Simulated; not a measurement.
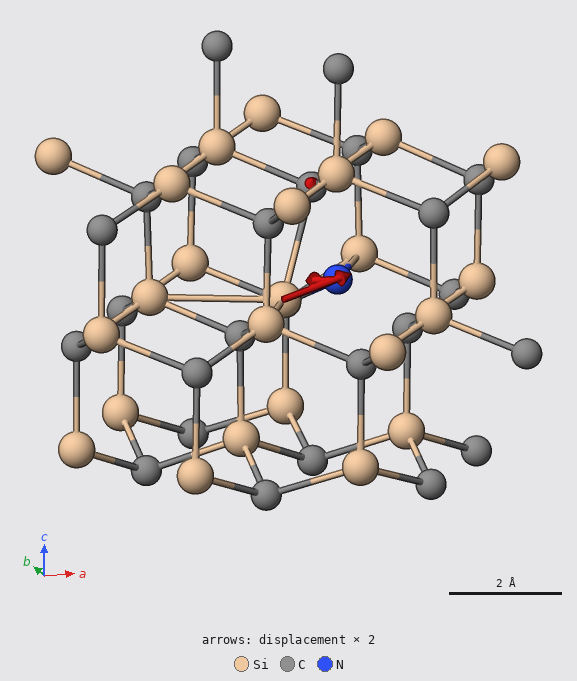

A relaxation of a defect cell of composition Si$_{48}$C$_{48}$N (cell charge +1). The starting structure is drawn; red arrows show the displacements, 2 times their true length.

The picture is a ball-and-stick view of the atoms within 5.0 Å of the atom that moves most (axes of the cell of the calculation (origin shifted)), seen slightly off an axis.

All numbers below come from an electronic-structure code, DFT, PBEsol, PAW, plane waves. (plane-wave cutoff 420 eV; k-point mesh 1 × 1 × 1; mesh shifted by (0.25, 0.25, 0.25); no spin polarisation; atoms relaxed in a fixed cell; force threshold 0.03 eV/Å; at most 80 steps)

Q: What happened in the run?

A: The atom that moves furthest is a Si atom (0.76 Å roughly along [3 1 1]). Largest moves by element: Si 0.76 Å, N 0.46 Å, C 0.42 Å. The cell doesn't change. Near-neighbour distances that change, for instance: C–Si 1.047 → 1.825 Å, Si–Si 2.401 → 3.102 Å, Si–Si 2.149 → 2.761 Å, C–N 1.905 → 2.462 Å. New bonds form, among them: C–Si (2.36 → 1.87 Å). Bond angles that change, for instance: Si–N–C 101.9° → 138.4°, C–Si–C 145.1° → 117.6°, C–Si–N 61.6° → 87.8°. The energy falls by 29.330 eV per cell of the calculation in 10 geometry steps. Largest force component: 99 eV/Å at the start, 0.013 eV/Å at the end. Cost: 17 s on 1 × NVIDIA H100 80GB HBM3 with 4 threads of AMD EPYC 7R13 Processor, peak memory 1.2 GiB.

Limits of the set-up: the cell is charged, on a uniform background, and energies carry no finite-size correction.
